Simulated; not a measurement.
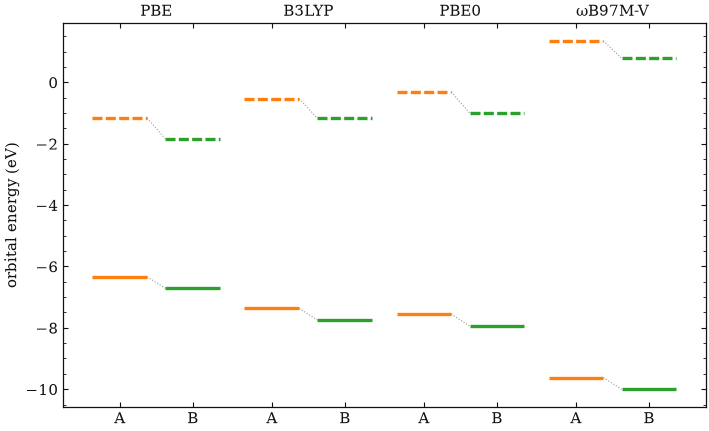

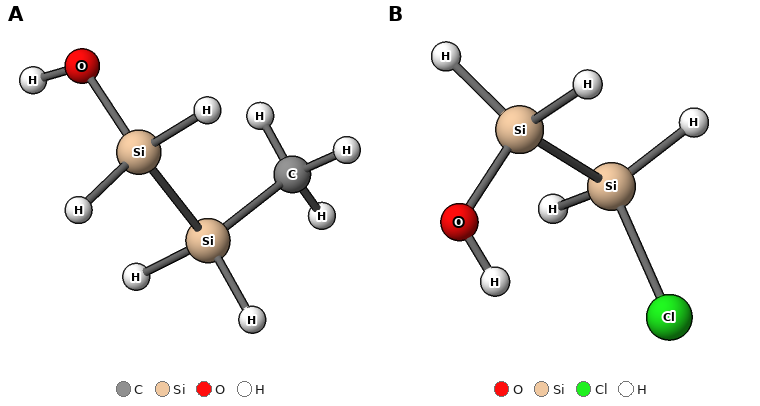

One change: A, CH₈OSi₂ (SMILES C[SiH2][SiH2]O), becomes B, Si₂H₅OCl (SMILES O[SiH2][SiH2]Cl). CH₃ on Si is replaced by Cl. HOMO (solid) and LUMO (dashed) computed in def2-TZVPP at PBE0-D4/def2-TZVP geometries, both minima by their frequencies, gas phase. Empty levels above zero depend strongly on the basis.

> What does the change do to HOMO and LUMO?

PBE: the HOMO falls by 0.38 eV, the LUMO falls by 0.67 eV, and the separation goes from 5.17 to 4.87 eV. B3LYP: the HOMO falls by 0.38 eV, the LUMO falls by 0.63 eV, and the separation goes from 6.83 to 6.58 eV. PBE0: the HOMO falls by 0.39 eV, the LUMO falls by 0.68 eV, and the separation goes from 7.23 to 6.95 eV. ωB97M-V: the HOMO falls by 0.38 eV, the LUMO falls by 0.56 eV, and the separation goes from 10.97 to 10.79 eV.

> Do the functionals agree on the effect?

They agree on the direction for both levels; the HOMO shift lies between −0.39 and −0.38 eV and the LUMO shift between −0.68 and −0.56 eV, while the separations themselves differ by up to 5.9 eV between functionals.

Caveats: one conformer of each flexible molecule.
